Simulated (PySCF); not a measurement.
## Si: atomic calculation

System: Si, configuration 1s2 2s2 2p6 3s1 3p2 3d1, multiplicity 5.
Method: unrestricted BLYP, dyall-acv3z, spin-free X2C-1e, Gaussian nucleus (PySCF).

### The input
```python
from pyscf import gto, scf, dft, mp, cc
import basis_set_exchange as bse
mol = gto.M(atom="Si 0 0 0", charge=0, spin=4, symmetry="D2h",
            basis=gto.basis.parse(bse.get_basis("dyall-acv3z", elements=["Si"], fmt="nwchem")),
            nucmod="G")
mf = dft.UKS(mol, xc="BLYP").sfx2c1e()
mf.irrep_nelec = {'Ag': (4, 2), 'B1u': (1, 1), 'B2u': (2, 1), 'B3u': (2, 1)}
mf.kernel()
```

The script is an equivalent of what the driver set up; the driver started from orbitals of its own, so the log can be shorter than this script's would be, and it computed the properties (radii, ⟨L²⟩, response) afterwards. It held the occupations shell by shell, which the script's counts by irreducible representation don't always enforce.

### Log (extracts)
```
damping factor = 0
level_shift factor = 0
DIIS = <class 'pyscf.scf.diis.CDIIS'>
diis_start_cycle = 1
diis_space = 10
diis_damp = 0
SCF conv_tol = 1e-09
SCF conv_tol_grad = None
number electrons alpha = 9  beta = 5
XC functionals = BLYP
    A. D. Becke.,  Phys. Rev. A 38, 3098 (1988)
    C. Lee, W. Yang, and R. G. Parr.,  Phys. Rev. B 37, 785 (1988)
    B. Miehlich, A. Savin, H. Stoll, and H. Preuss.,  Chem. Phys. Lett. 157, 200 (1989)
cycle= 1 E= -289.579325753008  delta_E= -0.012  |g|= 0.0162  |ddm|= 0.374
cycle= 2 E= -289.57937222912  delta_E= -4.65e-05  |g|= 0.00473  |ddm|= 0.108
cycle= 3 E= -289.579384663224  delta_E= -1.24e-05  |g|= 0.00154  |ddm|= 0.034
cycle= 4 E= -289.579385975094  delta_E= -1.31e-06  |g|= 0.000558  |ddm|= 0.0039
cycle= 5 E= -289.579386015446  delta_E= -4.04e-08  |g|= 1.12e-05  |ddm|= 0.000307
cycle= 6 E= -289.579386015455  delta_E= -8.36e-12  |g|= 2.16e-06  |ddm|= 0.000101
converged SCF energy = -289.579386015455  <S^2> = 6.000013  2S+1 = 5.0000052
```

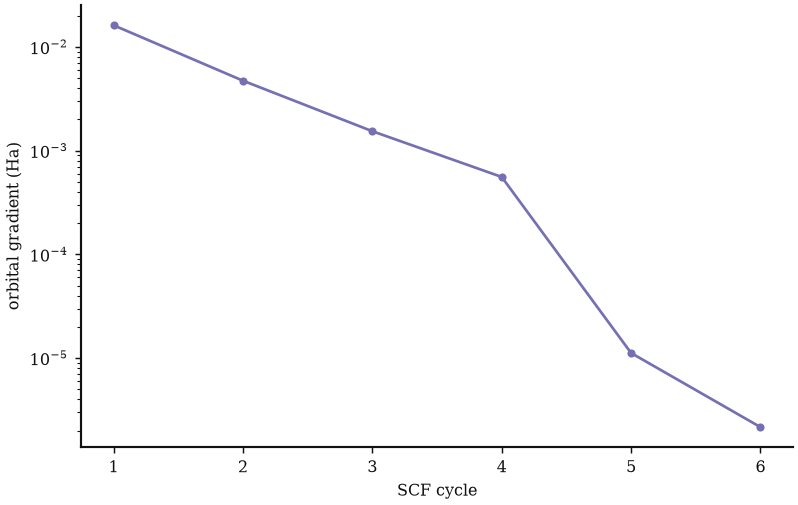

**Figure 1.** Convergence: orbital gradient against the SCF cycle. The residual falls at every step. It goes from 0.016 to 2.2×10⁻⁶ in 6 steps.

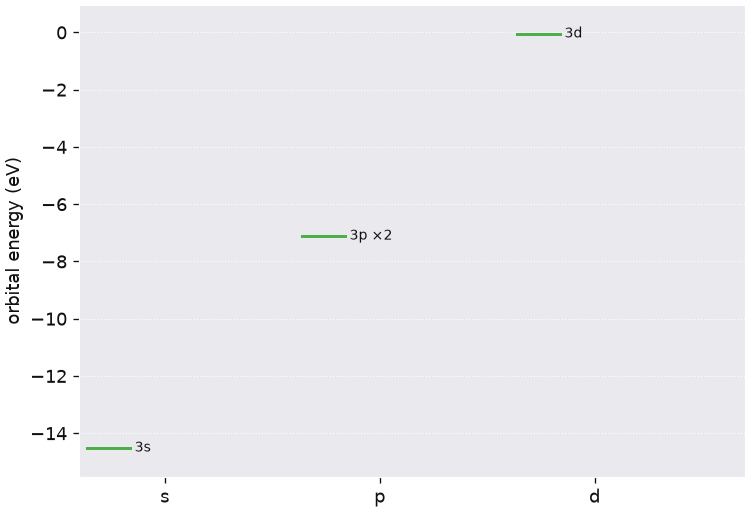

**Figure 2.** Orbital energies of the mean field, from the top down to −14.5 eV, by angular momentum, α spin at the left of each column and β at the right; ×n counts the orbitals under one label. Empty levels that the record names by l alone aren't drawn. The highest filled orbital is 3d α at −0.0486 eV, the lowest empty one s β at −11.2 eV.

### Results in brief

- outcome: converged
- total energy: −289.579386 hartree
- ⟨S²⟩: 6.000
- ⟨L²⟩: 7.94
- SCF iterations: 6
- hardware: 1 CPU thread, shared host
- CPU time: 3 s (integrals apart)

### Notes

The driver held the occupations shell by shell, and empty p and s levels lie below the filled 3d. The script shown fixes the counts by irreducible representation only, so by itself it can fall to another configuration. This is not the ground configuration of the species. ⟨L²⟩ departs from that of the intended term, so the determinant mixes terms.
